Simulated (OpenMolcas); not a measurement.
**Run report: Tc⁴⁺ complex, multiconfigurational calculation**

- system: Tc⁴⁺ with 6 ligands (S; octahedron, 2.42 Å), neutralised by 6 outer point charges of +1.3 e, whose field is part of the energies.
- method: state-averaged SS-CASPT2, IPEA shift 0.25, imaginary shift 0.1 hartree, closed shells 4s 4p of the metal and the valence shells of the ligands correlated, active space 3 electrons in the shell 4d, basis ANO-RCC-VTZP on the metal and ANO-RCC-VDZP on the ligands, DKH2 scalar Hamiltonian, spin-orbit coupling by RASSI with atomic mean-field integrals (OpenMolcas)

Input file:
```
&GATEWAY
Coord
7

Tc 0.0 0.0 0.0
S 2.420000 0.000000 0.000000
S 0.000000 2.420000 0.000000
S -2.420000 0.000000 0.000000
S 0.000000 -2.420000 0.000000
S 0.000000 0.000000 2.420000
S 0.000000 0.000000 -2.420000
Basis=Tc.ANO-RCC-VTZP,S.ANO-RCC-VDZP
Group=XYZ
NoMove
AngMom=0.0 0.0 0.0
AMFI
RICD
XField
3 Angstrom 0
5.020000 0.000000 0.000000 1.333333
0.000000 5.020000 0.000000 1.333333
0.000000 0.000000 5.020000 1.333333
&SEWARD
&RASSCF
FileOrb=start.orb
Symmetry=1
Spin=4
nActEl=3 0 0
Inactive=36 36
Ras2=5 0
CIRoot=10 10 1
SDav=10
CIMx=300
Iter=150 100
PrWF=0.3
OrbListing=Nothing
MaxOrb=0
LevShft=1.0
>>> COPY $Project.JobIph JOB001
&RASSCF
FileOrb=start.orb
Symmetry=1
Spin=2
nActEl=3 0 0
Inactive=36 36
Ras2=5 0
CIRoot=40 40 1
SDav=40
CIMx=300
Iter=150 100
PrWF=0.3
OrbListing=Nothing
MaxOrb=0
LevShft=1.0
>>> COPY $Project.JobIph JOB002
&RASSI
NrOfJobIphs=2 10 40
1 2 3 4 5 6 7 8 9 10
1 2 3 4 5 6 7 8 9 10 11 12 13 14 15 16 17 18 19 20 21 22 23 24 25 26 27
28 29 30 31 32 33 34 35 36 37 38 39 40
IphNames
JOB001
JOB002
EJob
SpinOrbit
DIPRint=1.0
SOCoupling=1000.0
Subsets=2
Property=9
'ANGMOM' 1 'ANGMOM' 2 'ANGMOM' 3 'MLTPL  1' 1 'MLTPL  1' 2 'MLTPL  1' 3
'AMFI' 1 'AMFI' 2 'AMFI' 3
SOProperty=3
'ANGMOM' 1 'ANGMOM' 2 'ANGMOM' 3
>>> COPY JOB001 $Project.JobIph
&CASPT2
Multistate=10 1 2 3 4 5 6 7 8 9 10
NoMult
Frozen=23 21
IPEA=0.25
Imaginary=0.1
MaxIter=60
WThr=0.0 0.3 0.05
PrWF=0.5
NoMix
>>> COPY JOB002 $Project.JobIph
&CASPT2
Multistate=40 1 2 3 4 5 6 7 8 9 10 11 12 13 14 15 16 17 18 19 20 21 22
23 24 25 26 27 28 29 30 31 32 33 34 35 36 37 38 39 40
NoMult
Frozen=23 21
IPEA=0.25
Imaginary=0.1
MaxIter=60
WThr=0.0 0.3 0.05
PrWF=0.5
NoMix
```

The file start.orb holds starting orbitals from an earlier step. A driver script formed the levels outside the program, from RASSI's spin-orbit matrix and the CASPT2 energies (for multi-state variants, the effective Hamiltonian), averaged over the components of each term or state. The log and the time are those of the CASPT2 step.

Command:
```bash
OMP_NUM_THREADS=1 MOLCAS_MEM=2457 MOLCAS_PROJECT=a pymolcas a.inp > a.log  # once for each step of the input, in one work folder
```

The program's output (extracts):
```
--- CASPT2 ---
Orbital specifications:
      -----------------------

      Symmetry species                           1   2
                                                ag  au
      Frozen orbitals                           23  21
      Inactive orbitals                         13  15
      Active orbitals                            5   0
      Secondary orbitals                        49  50
      Deleted orbitals                           0   0
      Number of basis functions                 90  86
Type of calculation                        SS-CASPT2
      Fock operator                              state-specific
      IPEA shift                                 0.25
      Real shift                                 0.00
      Imaginary shift                            0.10
      The input orbitals will be transformed to quasi-canonical
Reference energy:       -6677.9868600917
      E2 (Non-variational):      -1.5628903853
      Shift correction:          -0.0051327761
      E2 (Variational):          -1.5680231614
      Total energy:           -6679.5548832531
      Residual norm:              0.0000005766
      Reference weight:           0.56381
      Contributions to the CASPT2 correlation energy
      Active & Virtual Only:         -0.0139869344
      One Inactive Excited:          -0.2405017264
      Two Inactive Excited:          -1.3084017245
Reference energy:       -6677.9309271910
      E2 (Non-variational):      -1.5634445597
      Shift correction:          -0.0054199321
      E2 (Variational):          -1.5688644918
      Total energy:           -6679.4997916828
      Residual norm:              0.0000002334
      Reference weight:           0.55771
      Contributions to the CASPT2 correlation energy
      Active & Virtual Only:         -0.0131884789
      One Inactive Excited:          -0.2395052312
      Two Inactive Excited:          -1.3107508497
::    CASPT2 Root  1     Total energy:  -6679.55488325
::    CASPT2 Root  2     Total energy:  -6679.49979168
::    CASPT2 Root  3     Total energy:  -6679.49976322
::    CASPT2 Root  4     Total energy:  -6679.49976073
::    CASPT2 Root  5     Total energy:  -6679.48615553
::    CASPT2 Root  6     Total energy:  -6679.48617846
::    CASPT2 Root  7     Total energy:  -6679.48614678
::    CASPT2 Root  8     Total energy:  -6679.43698273
::    CASPT2 Root  9     Total energy:  -6679.43698023
::    CASPT2 Root 10     Total energy:  -6679.43720415
--- CASPT2 ---
Orbital specifications:
      -----------------------

      Symmetry species                           1   2
                                                ag  au
      Frozen orbitals                           23  21
      Inactive orbitals                         13  15
      Active orbitals                            5   0
      Secondary orbitals                        49  50
      Deleted orbitals                           0   0
      Number of basis functions                 90  86
Type of calculation                        SS-CASPT2
      Fock operator                              state-specific
      IPEA shift                                 0.25
      Real shift                                 0.00
      Imaginary shift                            0.10
      The input orbitals will be transformed to quasi-canonical
Reference energy:       -6677.9323751791
      E2 (Non-variational):      -1.5912952947
      Shift correction:          -0.0053096584
      E2 (Variational):          -1.5966049532
      Total energy:           -6679.5289801322
      Residual norm:              0.0000002755
      Reference weight:           0.55746
      Contributions to the CASPT2 correlation energy
      Active & Virtual Only:         -0.0183909368
      One Inactive Excited:          -0.2451528874
      Two Inactive Excited:          -1.3277514705
Reference energy:       -6677.9323751789
      E2 (Non-variational):      -1.5916187844
      Shift correction:          -0.0053067962
      E2 (Variational):          -1.5969255806
      Total energy:           -6679.5293007595
      Residual norm:              0.0000002821
      Reference weight:           0.55741
      Contributions to the CASPT2 correlation energy
      Active & Virtual Only:         -0.0183866388
      One Inactive Excited:          -0.2454752836
      Two Inactive Excited:          -1.3277568619
::    CASPT2 Root  1     Total energy:  -6679.52898013
::    CASPT2 Root  2     Total energy:  -6679.52930076
::    CASPT2 Root  3     Total energy:  -6679.53102771
::    CASPT2 Root  4     Total energy:  -6679.53091992
::    CASPT2 Root  5     Total energy:  -6679.53080839
::    CASPT2 Root  6     Total energy:  -6679.51240315
::    CASPT2 Root  7     Total energy:  -6679.51243969
::    CASPT2 Root  8     Total energy:  -6679.51235084
::    CASPT2 Root  9     Total energy:  -6679.49414186
::    CASPT2 Root 10     Total energy:  -6679.49233410
::    CASPT2 Root 11     Total energy:  -6679.49241296
::    CASPT2 Root 12     Total energy:  -6679.49231578
::    CASPT2 Root 13     Total energy:  -6679.48641730
::    CASPT2 Root 14     Total energy:  -6679.48747830
::    CASPT2 Root 15     Total energy:  -6679.48629468
::    CASPT2 Root 16     Total energy:  -6679.48383905
::    CASPT2 Root 17     Total energy:  -6679.48485134
::    CASPT2 Root 18     Total energy:  -6679.48188194
::    CASPT2 Root 19     Total energy:  -6679.48182369
::    CASPT2 Root 20     Total energy:  -6679.48182645
::    CASPT2 Root 21     Total energy:  -6679.46675429
::    CASPT2 Root 22     Total energy:  -6679.46670719
::    CASPT2 Root 23     Total energy:  -6679.46696314
::    CASPT2 Root 24     Total energy:  -6679.46758006
::    CASPT2 Root 25     Total energy:  -6679.44150361
::    CASPT2 Root 26     Total energy:  -6679.44152660
::    CASPT2 Root 27     Total energy:  -6679.44096235
::    CASPT2 Root 28     Total energy:  -6679.44465537
::    CASPT2 Root 29     Total energy:  -6679.44470486
::    CASPT2 Root 30     Total energy:  -6679.44452332
```

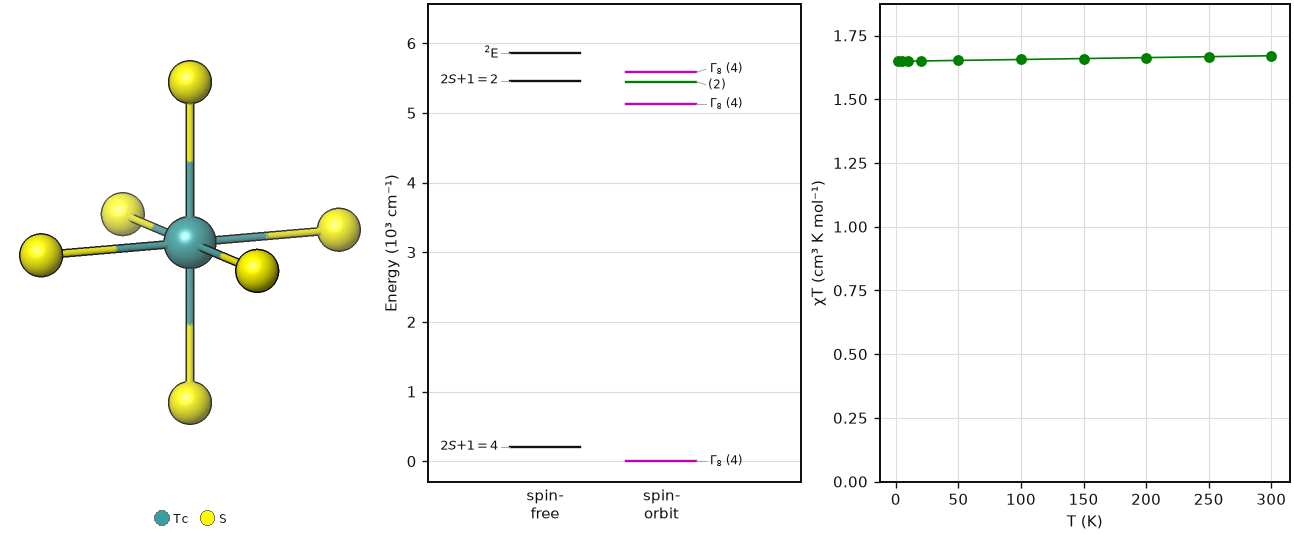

*Tc⁴⁺ (4d³) with 6 ligands, S²⁻, at 2.42 Å (arrangement: octahedron, Oh), neutralised by outer point charges of +1.3 e, and its levels and susceptibility. Labels give the representation in O, Td, D4 or D3 as the site allows (double group for half-integer spin) where it could be assigned and, in brackets, the degeneracy; spin-free states, where drawn, share the zero of the spin-orbit levels. Powder susceptibility by Van Vleck's formula.*

The ground level is Γ₈, 4-fold degenerate, 99 % from states of spin multiplicity 4. The next level lies at 5,130 cm⁻¹ (Γ₈). χT is 1.65 cm³ K mol⁻¹ at 2 K and 1.67 at 300 K, an effective moment of 3.66 μB.

Results in brief:

- outcome: converged; degenerate states are split by up to 260 cm⁻¹
- energy of the lowest spin-free term: −6679.55488 hartree
- energy of the lowest spin-orbit level: −6679.55583 hartree
- CASPT2 correlation energy: −1.5680 hartree
- largest spread among components of a term: 259.8 cm⁻¹
- lowest reference weight: 0.529
- hardware: 1 thread of Arm Neoverse V2, 24 GiB of memory available, shared host
- wall time: 4 min
- peak memory: 0.4 GiB

Notes:

The components of ² (unassigned), which symmetry makes degenerate, are split by 260 cm⁻¹ in CASPT2, and those of 5 more by over 50 cm⁻¹. This is an artefact; the levels of such states rest on averages and are uncertain by about as much. Caveats: covalent bonds, ligand orbitals missing from the active space; bare point charges leave oxide and sulfide ligands too diffuse, field too small; distances are set from ionic radii, not optimised.
